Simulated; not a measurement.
# Stack of 2H-MoS2 under Ta2NO2 MXene, unshifted in a perpendicular field

What dipole does a perpendicular field induce in the stack of 2H-MoS2 under Ta2NO2 MXene, unshifted? A positive field points along +c.

Main program and level: unnamed code; plane-wave DFT, PBEsol-D3(BJ), built-in PAW.

### Step 1. Set-up

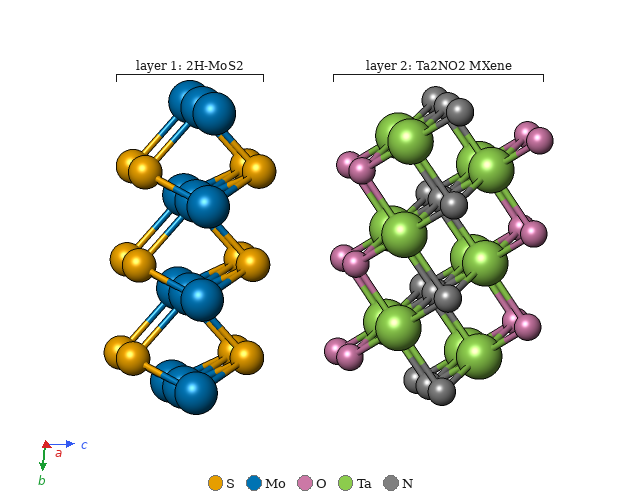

The cell as given, from the side, with the c axis across the page (sulfur orange, molybdenum blue, oxygen pink, tantalum green, nitrogen grey). 2×3×1 cells are drawn. Bonds to atoms that aren't drawn are left out. Some periodic images of atoms are drawn too.

The cell holds 8 atoms: 2 S, 1 Mo, 2 O, 2 Ta and 1 N. Its edges and angles: a = 3.167 Å, b = 3.167 Å, c = 53.234 Å, α = 90.0°, β = 90.0°, γ = 120.0°. Regions: layer 1: 2H-MoS2, 3 atoms (2 S and 1 Mo); layer 2: Ta2NO2 MXene, 5 atoms (2 O, 2 Ta and 1 N). Vacuum lies along c.

### Step 2. Relaxing the slab

The starting cell is a guess, so the in-plane lattice and the atoms are relaxed first, with the slab cut off from its images along the normal.

input.yaml reads:

```yaml
crystal:
  lattice:
    - [3.16729, 0.0, 0.0]
    - [-1.583645, 2.7429536012, 0.0]
    - [0.0, 0.0, 53.2342865136]
  atoms:
    - { symbol: S, position: [0.3333333333, 0.6666666667, 0.3954218489] }
    - { symbol: Mo, position: [0.0, 0.0, 0.4260656121] }
    - { symbol: S, position: [0.3333333333, 0.6666666667, 0.4567093753] }
    - { symbol: O, position: [0.3333333333, 0.6666666667, 0.5121247888] }
    - { symbol: Ta, position: [0.6666666667, 0.3333333333, 0.534969674], spin: 1.0 }
    - { symbol: "N", position: [0.0, 0.0, 0.5583514699] }
    - { symbol: Ta, position: [0.3333333333, 0.6666666667, 0.5817332659], spin: 1.0 }
    - { symbol: O, position: [0.6666666667, 0.3333333333, 0.6045781511] }
  periodic: [true, true, false]
magnetization:
  spin_polarized: true
kpoints:
  mp_grid: { grid: [12, 12, 1] }
hamiltonian:
  xc: pbesol
  dispersion: d3bj
scf:
  occupations: { method: fermi_dirac, width: 0.05 }
  convergence: { dr2_threshold: 1.0e-09 }
relax:
  f_tol: 0.004
  max_steps: 90
  cell: {}
output:
  write_potential: true
  write_density: true
  volumetric_format: npy
```

Command:

```
$ dft run input.yaml --threads 4 --pin off --max-ram 6144MiB --backend cpu --events-out ev --progress --plain --runs-dir out
```

Numbers of over 12 decimals in the logs are rounded to 6 here.

Log:

```text
Warning: relax.cell: scf.convergence.dr2_threshold = 1e-9 eV is looser than the 1.79107926134e-10 eV advised for a relaxation that steers and ends on the stress (1e-10 eV for each atom of the cell: 8, times the square of relax.cell.stress_2d_tol = 0.05 N/m over 21.1 Å (the atoms' height at the walk's start and 5 Å past either face), 2.366e-2 GPa, over a crystal's default 0.05). What an SCF threshold leaves in a stress goes as its square root, and in the free energy as the threshold itself, and one threshold admits the most on a small cell: [figures from the program's tests cut] Set scf.convergence.dr2_threshold to 1.79107926134e-10 eV or tighter. [rest of the remark cut]
Engine: dft, aarch64-unknown-linux-gnu
Pseudopotentials: kind: paw
Pseudopotential: S, paw, valence charge 6, recommended cutoff 420 eV (normal), S.paw
Pseudopotential: Mo, paw, valence charge 14, recommended cutoff 420 eV (normal), Mo.paw
Pseudopotential: O, paw, valence charge 6, recommended cutoff 420 eV (normal), O.paw
Pseudopotential: Ta, paw, valence charge 13, recommended cutoff 420 eV (normal), Ta.paw
Pseudopotential: N, paw, valence charge 5, recommended cutoff 420 eV (normal), N.paw
Functional definition: PBEsol
  exchange = pbesol_x
  correlation = pbesol_c
Crystal: 8 atoms, lattice volume = 462.485 Å³
Basis set: ecut = 420 eV, 8949 PW (Γ), exchange–correlation on 48×48×720 points (8 copies of the dense FFT grid, shifted against one another)
Bands: 44, of which v1, the nominal top of the filled ones, is band 35 counted from 1 (34 counted from 0)
Symmetry: 6 space group operations
Space group: P3m1 (ITA 156), of the structure as read, at distance tolerance 7.7e-5 Å
Magnetic group: BNS 156.49 (UNI 1279), of the structure as read, at distance tolerance 7.7e-5 Å
k-points: 19 of 144 (time reversal used)
Non-local potential: S, projectors of the file, l = 0: 2, l = 1: 2, l = 2: 2
Non-local potential: Mo, projectors of the file, l = 0: 3, l = 1: 2, l = 2: 2, l = 3: 1
Non-local potential: O, projectors of the file, l = 0: 2, l = 1: 2, l = 2: 1
Non-local potential: Ta, projectors of the file, l = 0: 3, l = 1: 2, l = 2: 2, l = 3: 1
Non-local potential: N, projectors of the file, l = 0: 2, l = 1: 2, l = 2: 1
PAW form: soft (Blöchl's): semilocal exchange-correlation on the pseudo side does not see the compensation charge
PAW frozen core: S, regenerated for the run's functional, and the local potential with it (the file was generated under x = pbe(κ = 0.804, μ = 0.219515), c = pbe(β = 0.066725))
PAW frozen core: Mo, regenerated for the run's functional, and the local potential with it (the file was generated under x = pbe(κ = 0.804, μ = 0.219515), c = pbe(β = 0.066725))
PAW frozen core: O, regenerated for the run's functional, and the local potential with it (the file was generated under x = pbe(κ = 0.804, μ = 0.219515), c = pbe(β = 0.066725))
PAW frozen core: Ta, regenerated for the run's functional, and the local potential with it (the file was generated under x = pbe(κ = 0.804, μ = 0.219515), c = pbe(β = 0.066725))
PAW frozen core: N, regenerated for the run's functional, and the local potential with it (the file was generated under x = pbe(κ = 0.804, μ = 0.219515), c = pbe(β = 0.066725))
PAW one-centre angular grid: S, 110 points (default); XC on 64 Gauss nodes
PAW one-centre angular grid: Mo, 590 points (default); XC on 64 Gauss nodes
PAW one-centre angular grid: O, 110 points (default); XC on 64 Gauss nodes
PAW one-centre angular grid: Ta, 590 points (default); XC on 64 Gauss nodes
PAW one-centre angular grid: N, 110 points (default); XC on 64 Gauss nodes
Starting moments: Σ|m| = 2 μB on 2 of 8 sites
Initial wavefunctions: pseudopotential atomic-orbital guess
Functional: x = pbesol(κ = 0.804, μ = 0.123457), c = pbesol(β = 0.046)
SCF iter   1: F=—  HF=-27794.202186 eV  |F-HF|=—  |Δ(HF+E_count)|=         —  Δρ=3.24e-2 (↑3.24e-2 ↓3.05e-2)  dr2=2.55e1  dr2_m=1.71e-1  M=0.516 μB ∫|m|=0.660 μB  β_m=0.30  ethr=3.10e-3  ⟨swp⟩=15.6  Hψ=11945  notcnv=0
Mixer restart at iter 1: flushing history
preconditioner: auto → LDOS  [metal: Δε(μ)=0.044 eV  Ē_g=10.343 eV  σ=0.050 eV  W_gap=0.21  n_scr=32 (ndim 8)  ℏωp=11.6 eV  f_vac=0.726  D(μ)=1.93/eV (n_scr^D=14)]
spin=Collinear: LDOS preconditioning applied to the charge; magnetization (m = ρ↑ − ρ↓) channel mixes plain (no charge-response kernel on spin).
SCF iter   2: F=—  HF=-27789.501647 eV  |F-HF|=—  |Δ(HF+E_count)|=    4.70e0  Δρ=1.41e-2 (↑1.41e-2 ↓1.21e-2)  dr2=3.48e0  dr2_m=9.68e-2  M=0.401 μB ∫|m|=0.577 μB  β_m=0.38  ethr=3.10e-3  ⟨swp⟩=5.6  Hψ=4885  notcnv=0  defer=90
SCF iter   3: F=—  HF=-27788.859101 eV  |F-HF|=—  |Δ(HF+E_count)|=   6.43e-1  Δρ=6.51e-3 (↑6.51e-3 ↓5.85e-3)  dr2=3.67e-1  dr2_m=3.66e-2  M=0.265 μB ∫|m|=0.406 μB  β_m=0.52  ethr=3.10e-3  ⟨swp⟩=4.3  Hψ=4006  notcnv=0  defer=88
SCF iter   4: F=—  HF=-27789.088024 eV  |F-HF|=—  |Δ(HF+E_count)|=   2.29e-1  Δρ=5.12e-3 (↑5.12e-3 ↓4.78e-3)  dr2=1.61e0  dr2_m=1.17e-2  M=0.170 μB ∫|m|=0.264 μB  β_m=0.38  ethr=5.32e-4  ⟨swp⟩=5.6  Hψ=4490  notcnv=0  defer=87  recentre
SCF iter   5: F=—  HF=-27788.943058 eV  |F-HF|=—  |Δ(HF+E_count)|=   1.45e-1  Δρ=2.16e-3 (↑2.16e-3 ↓1.74e-3)  dr2=2.64e-1  dr2_m=6.18e-3  M=0.140 μB ∫|m|=0.211 μB  β_m=0.30  ethr=5.32e-4  ⟨swp⟩=5.1  Hψ=3628  notcnv=0  defer=78
SCF iter   6: F=—  HF=-27788.947248 eV  |F-HF|=—  |Δ(HF+E_count)|=         —  Δρ=1.64e-3 (↑1.64e-3 ↓1.38e-3)  dr2=2.00e-2  dr2_m=7.30e-3  M=0.042 μB ∫|m|=0.103 μB  β_m=0.30  ethr=3.82e-4  ⟨swp⟩=4.0  Hψ=2685  notcnv=0  defer=79
SCF iter   7: F=—  HF=-27788.948353 eV  |F-HF|=—  |Δ(HF+E_count)|=   1.11e-3  Δρ=9.59e-4 (↑9.59e-4 ↓9.55e-4)  dr2=4.81e-3  dr2_m=3.05e-3  M=0.028 μB ∫|m|=0.070 μB  β_m=0.53  ethr=2.89e-5  ⟨swp⟩=3.3  Hψ=3270  notcnv=0  defer=79
SCF iter   8: F=—  HF=-27788.949253 eV  |F-HF|=—  |Δ(HF+E_count)|=   9.00e-4  Δρ=3.41e-4 (↑3.41e-4 ↓3.04e-4)  dr2=5.50e-4  dr2_m=3.73e-4  M=0.009 μB ∫|m|=0.027 μB  β_m=0.72  ethr=6.97e-6  ⟨swp⟩=3.2  Hψ=3533  notcnv=0  defer=76
SCF iter   9: F=—  HF=-27788.949415 eV  |F-HF|=—  |Δ(HF+E_count)|=   1.61e-4  Δρ=1.23e-4 (↑1.16e-4 ↓1.23e-4)  dr2=1.70e-4  dr2_m=2.58e-5  M=0.001 μB ∫|m|=0.007 μB  β_m=0.67  ethr=7.98e-7  ⟨swp⟩=3.7  Hψ=4158  notcnv=0  defer=68
SCF iter  10: F=—  HF=-27788.949385 eV  |F-HF|=—  |Δ(HF+E_count)|=   3.01e-5  Δρ=4.77e-5 (↑4.25e-5 ↓4.77e-5)  dr2=7.56e-5  dr2_m=2.64e-6  M=-0.000 μB ∫|m|=0.002 μB  β_m=0.66  ethr=2.46e-7  ⟨swp⟩=3.7  Hψ=3848  notcnv=0  defer=68
[...]
iter 1 solved again at ethr=2.28e-7 eV; its pass at ethr=3.10e-3 eV (dr2=1.58e-4 eV) is discarded
SCF iter   1: F=—  HF=-27789.921788 eV  |F-HF|=—  |Δ(HF+E_count)|=         —  Δρ=9.10e-7 (↑8.95e-7 ↓9.10e-7)  dr2=1.05e-8  dr2_m=1.67e-11  M=0.000 μB ∫|m|=0.000 μB  β_m=0.65  ethr=2.28e-7  ⟨swp⟩=7.3  Hψ=22022  notcnv=0
eigensolver tolerance schedule: the retry pair's looser diagonalisation over-reported the residual by 14997.79 of it (diagonalisation noise at an unbounded share of the residual, at the tolerance the schedule requests for it); recorded, not acted on — ethr = c·dr2/N_el stays at c = 1.0e-1
preconditioner: auto → LDOS  [metal: Δε(μ)=0.028 eV  Ē_g=9.845 eV  σ=0.050 eV  W_gap=0.14  n_scr=30 (ndim 8)  ℏωp=11.9 eV  f_vac=0.738  D(μ)=2.08/eV (n_scr^D=14)]
spin=Collinear: LDOS preconditioning applied to the charge; magnetization (m = ρ↑ − ρ↓) channel mixes plain (no charge-response kernel on spin).
SCF iter   2: F=—  HF=-27789.921870 eV  |F-HF|=—  |Δ(HF+E_count)|=   8.20e-5  Δρ=8.93e-7 (↑8.93e-7 ↓8.89e-7)  dr2=4.71e-8  dr2_m=4.47e-12  M=0.000 μB ∫|m|=0.000 μB  β_m=0.30  ethr=1.52e-11  ⟨swp⟩=8.0  Hψ=8566  notcnv=0
SCF iter   3: F=—  HF=-27789.921870 eV  |F-HF|=—  |Δ(HF+E_count)|=   4.00e-9  Δρ=5.54e-7 (↑5.50e-7 ↓5.54e-7)  dr2=2.34e-9  dr2_m=7.10e-12  M=0.000 μB ∫|m|=0.000 μB  β_m=0.31  ethr=1.52e-11  ⟨swp⟩=3.5  Hψ=2876  notcnv=0
SCF iter   4: F=—  HF=-27789.921870 eV  |F-HF|=—  |Δ(HF+E_count)|=  4.26e-10  Δρ=4.14e-7 (↑4.14e-7 ↓4.14e-7)  dr2=1.18e-9  dr2_m=4.48e-12  M=0.000 μB ∫|m|=0.000 μB  β_m=0.65  ethr=3.39e-12  ⟨swp⟩=3.3  Hψ=2801  notcnv=0
SCF iter   5: F=—  HF=-27789.921870 eV  |F-HF|=—  |Δ(HF+E_count)|=   2.81e-9  Δρ=3.68e-7 (↑3.68e-7 ↓3.66e-7)  dr2=2.91e-8  dr2_m=7.04e-13  M=0.000 μB ∫|m|=0.000 μB  β_m=0.39  ethr=1.45e-12  ⟨swp⟩=20.2  Hψ=15784  notcnv=0  recentre
SCF iter   6: F=—  HF=-27789.921870 eV  |F-HF|=—  |Δ(HF+E_count)|=   2.70e-9  Δρ=1.22e-7 (↑1.22e-7 ↓1.18e-7)  dr2=5.98e-10  dr2_m=4.80e-13  M=0.000 μB ∫|m|=0.000 μB  β_m=0.41  ethr=1.72e-12  ⟨swp⟩=3.0  Hψ=2776  notcnv=0
SCF iter   7: F=-27789.921870 eV  HF=-27789.921870 eV  |F-HF|=9.68e-10  |Δ(HF+E_count)|=  4.87e-10  Δρ=5.49e-8 (↑5.49e-8 ↓5.00e-8)  dr2=6.54e-11  dr2_m=2.17e-13  M=0.000 μB ∫|m|=0.000 μB  ethr=1.00e-12  ⟨swp⟩=10.9  Hψ=13024  notcnv=0
the starting moments were not kept: the SCF closed with an absolute magnetisation of 7.7e-7 μB, where they sum to 2 μB in size (2 sites). That is at most 0.1 of that sum. Measured as dr2_m measures the in/out step, that magnetisation stands 5.8e-14 eV from none, at or under the dr2_threshold of 1.0e-9 eV: it is no larger than a step whose dr2_m would equal this threshold.
SCF 10 converged in 7 iterations: F = -27789.921870 eV  dr2 = 6.54e-11
relax step  10: F+E_penalty+E_count = -27789.92187034 eV  Δ(F+E_penalty+E_count) = +1.271e-4 eV  max|allowed force component| = 3.381e-3 eV/Å  Δτ_max = 0.0000 Å  P = +0.006 N/m  Ω = 441.719 Å³  fix = [c, alpha, beta]  reactions: c +0.000 N/m  stress off target by 6.42e-3 N/m on what of the cell is left free  SCF on the basis re-selected at this cell (its energy is not comparable with the rows above)  (7 SCF iters)
basis re-selected at this cell: Δ(F+E_penalty+E_count) = +1.271e-4 eV, ΔP = -0.002 N/m vs the last step (what re-selecting the basis moved, of the pressure what is left beyond the Pulay correction that the steps carried, after the strain that the cell walked since its last selection, with what the two solves' SCF thresholds leave and, on support functions, any second-order correction that the steps lacked; it is no m [...]
WARN: The output density's exchange-correlation potential varies sharply where the density is thin. Do not read a vacuum level from v_tot or v_xc, or from such a field of the output density. On a cell that repeats whose density bears no net charge and no dipole along the vacuum's axis use v_es (v_loc + v_h of the components); under efield.dipole_correction with no amplitude use v_es + v_field, which holds any externa [...]
SCF converged after 7 iterations
Magnetization: 0.0000 μB (34.5000 up, 34.5000 down)
Absolute magnetization: 0.0000 μB (∫|ρ↑−ρ↓|, with the PAW one-centre terms)
Spin contamination: 0.0000 ħ² per cell (⟨S²⟩ above its minimum at these occupations)
Per-site moments (μB) at R_I (Å): [(1.1072952700914307e-9, 0.981597), (-1.7088134946885898e-9, 0.980768), (1.2251810054699444e-9, 0.980768), (-3.6922458030038235e-8, 0.860273), (9.066990331370451e-8, 0.860273), (-2.7727484917226938e-8, 0.883841), (1.1982578630934487e-7, 0.861483), (-8.754119845337156e-8, 0.861483)]
Free energy (F): -27789.921870 eV
Harris-Foulkes:  -27789.921870 eV  (|F-HF|=9.68e-10)
Internal energy: -27789.906247 eV  (E = F + TS)
E sigma→0 (E₀):  -27789.914059 eV
Entropy (-TS):   -0.015623 eV (-1.953 meV/atom)
Fermi energy:    -5.331489 eV
--- Per-component energies (eV) ---
  E_band       = -1745.587334
  E_kinetic    = 1877.247688
  E_local      = -479814.364749  (includes V_loc(G=0)·N_el)
  E_nonlocal   = 378.446947
  E_hartree    = 238684.469124
  E_xc         = -1017.835452
  E_vxc        = -1079.003457  (∫ρ·V_xc dr)
  E_paw        = -21285.065800  (= ΣΔE_a)
  E_vpaw       = -476.858140  (= ΣTr[D̂ρ^β])
  E_aug_tail   = 0.005375  (compensation charges beyond the density's cutoff)
  E_ewald      = 233388.471287
  E_disp       = -2.139832  (pairwise vdW)
  E_core_change = 0.859166  (= ΣΔE_core)
  E_smearing   = -0.015623  (= −TS)
  E_closure    = -0.000000  (closes the sum)
  Σ components = -27789.921870   (vs F -27789.921870, Δ=0.00e0)
--- Forces (eV/Å), atoms counted from 1 ---
  atom   1  S      0.00000000    -0.00000000    -0.00038266
  atom   2  Mo     0.00000000    -0.00000000    -0.00001016
  atom   3  S      0.00000000    -0.00000000     0.00039344
  atom   4  O     -0.00000000     0.00000000    -0.00005335
  atom   5  Ta    -0.00000000     0.00000000     0.00149266
  atom   6  N     -0.00000000     0.00000000     0.00148459
  atom   7  Ta     0.00000000    -0.00000000    -0.00338132
  atom   8  O      0.00000000    -0.00000000     0.00045676
  max |Σ_I F_I| component: 4.30e-8 eV/Å
--- 2D stress c σ (N/m, compression-positive) ---
        0.006421       0.000000       0.000000
        0.000000       0.006421       0.000000
        0.000000       0.000000       0.000000
  P = ½ c Tr σ = 0.0064 N/m
--- Band table (eV; the first three rows and the last of 38) ---
  k-point 0 ↑: bands = [... 31 lower, -7.2250, -6.6648, -6.6648, -6.0774, -5.7171, -3.9289, -3.9289, -3.3546, ... 5 higher]
  k-point 1 ↑: bands = [... 31 lower, -6.9734, -6.6449, -6.3551, -6.1000, -5.6921, -3.8363, -3.8130, -3.3013, ... 5 higher]
  k-point 2 ↑: bands = [... 31 lower, -7.0346, -6.8575, -6.2785, -5.7287, -5.3395, -3.6495, -3.5187, -3.4966, ... 5 higher]
  k-point 18 ↓: bands = [... 31 lower, -8.1094, -5.8529, -5.2937, -5.2810, -5.2653, -3.8689, -2.9459, -2.7796, ... 5 higher]
  the weakly bound empty levels are not read free of the cell's end (no_gap_told)
--- Relaxed structure (8 steps of the walk, 8 accepted, 2 SCFs on fresh bases) ---
  F+E_penalty+E_count = -27789.92187034 eV   max|allowed force component| = 3.381e-3 eV/Å   (the final SCF, on the basis selected at the relaxed cell)
  cell:  # Å, volume = 441.7190 Å³
    - [3.095366, 0, 0]
    - [-1.547683, 2.680666, 0]
    - [0, 0, 53.2342865136]
  atoms:
    - { symbol: S, position: [0.333333, 0.666667, 0.398563] }
    - { symbol: Mo, position: [-1.5998559633548562e-17, -2.3129646347434477e-17, 0.428079] }
    - { symbol: S, position: [0.333333, 0.666667, 0.457538] }
    - { symbol: O, position: [0.333333, 0.666667, 0.514735] }
    - { symbol: Ta, position: [0.666667, 0.333333, 0.534929] }
    - { symbol: N, position: [-2.001863711429464e-17, -2.3129646347437555e-17, 0.557134] }
    - { symbol: Ta, position: [0.333333, 0.666667, 0.579338] }
    - { symbol: O, position: [0.666667, 0.333333, 0.599638] }
```

The job ended after 5.5 min (4 threads of Arm Neoverse V1, shared host; peak memory 1.2 GiB; 21 min of CPU time).

Relaxation path:

```csv
step,energy less that of the first step (eV),largest force component (eV/Å),volume (Å³)
1,0.0000,2.6474,462.49
2,-0.9449,0.3547,448.47
3,-0.9686,0.2631,437.83
4,-0.9798,0.0398,442.32
5,-0.9806,0.0071,442.14
6,-0.9807,0.0049,442.09
7,-0.9807,0.0008,442.08
8*,-0.9724,0.0014,442.08
9,-0.9726,0.0034,441.72
10*,-0.9725,0.0034,441.72
```

Relaxation steps marked * repeat the geometry before them on a plane-wave basis chosen anew for their cell, so energy and pressure can jump there.

The run keeps the 6 symmetry operations that it works with, so distortions that break them were not tested.

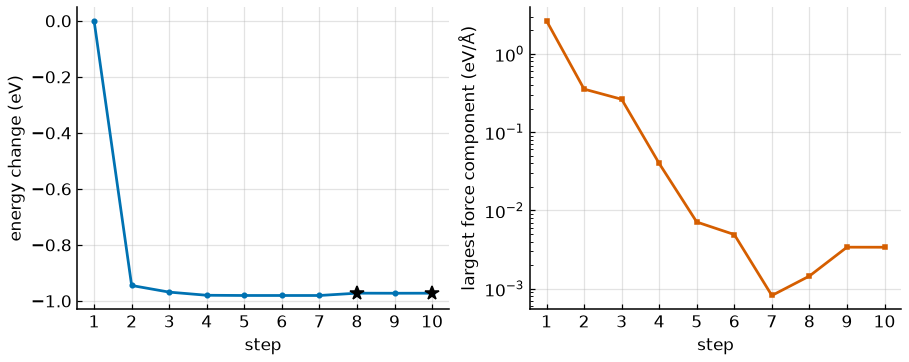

Energy and largest force along the relaxation. Stars mark steps on a basis chosen anew.

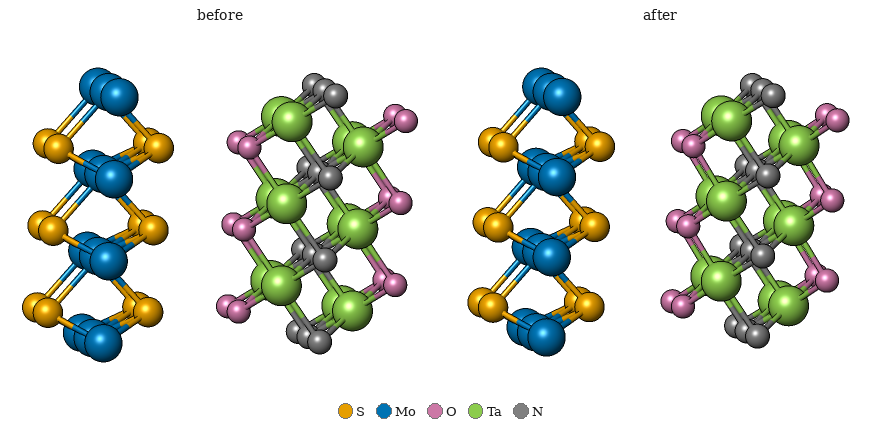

Before and after, at one scale. Bonds to atoms that aren't drawn are left out.

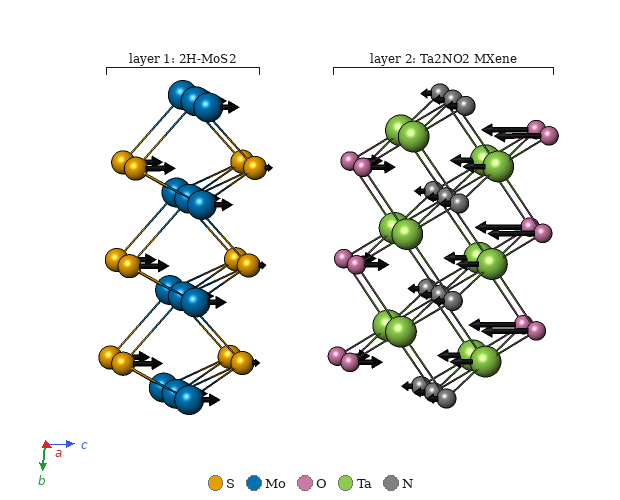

Displacements in the relaxation, exaggerated, measured against the changing cell; the longest in the cell stands for 0.26 Å. Bonds to atoms that aren't drawn are left out. 2×3×1 cells are drawn. Some periodic images of atoms are drawn too.

```csv
cell as run,before,after,change
a (Å),3.167,3.095,-2.3 %
b (Å),3.167,3.095,-2.3 %
```

The atoms that moved most (Å, along periodic axes as changes of fractional coordinates times the final cell, across vacuum about the mean position):

```csv
atom,dx,dy,dz,length
O8,0.000,0.000,-0.263,0.263
S1,0.000,0.000,0.167,0.167
O4,0.000,0.000,0.139,0.139
Ta7,0.000,0.000,-0.128,0.128
Mo2,0.000,0.000,0.107,0.107
N6,0.000,0.000,-0.065,0.065
S3,0.000,0.000,0.044,0.044
```

The relaxed structure:

```cif
data_structure
_symmetry_space_group_name_H-M 'P 1'
_symmetry_Int_Tables_number 1
_cell_length_a 3.0954
_cell_length_b 3.0954
_cell_length_c 53.2343
_cell_angle_alpha 90.000
_cell_angle_beta 90.000
_cell_angle_gamma 120.000
_cell_volume 441.72
loop_
_atom_site_label
_atom_site_type_symbol
_atom_site_fract_x
_atom_site_fract_y
_atom_site_fract_z
_atom_site_occupancy
S1 S 0.33333 0.66667 0.39856 1
Mo2 Mo 0.00000 0.00000 0.42808 1
S3 S 0.33333 0.66667 0.45754 1
O4 O 0.33333 0.66667 0.51474 1
Ta5 Ta 0.66667 0.33333 0.53493 1
N6 N 0.00000 0.00000 0.55713 1
Ta7 Ta 0.33333 0.66667 0.57934 1
O8 O 0.66667 0.33333 0.59964 1
```

Numbers from this step:

```yaml
energy_at_zero_smearing: -27789.9141 eV
```

The lattice constant a goes from 3.167 to 3.095 Å.

(Part 1 of 4 ends here.)

[Logs are printed without paths, hosts, clocks, repeated set-up lines and the standing remarks that a program may print on its own settings, such as how far it seeks lower states.]

[Hosts, paths, dates, database ids (printed as entryN), source tags and the programs' standing remarks are cut or masked in the printed files.]

[Maps of the electrostatic potential energy from the program leave out the sawtooth potential of an applied field or a dipole correction, so their vacuum need not be flat; planar profiles and work functions include it.]
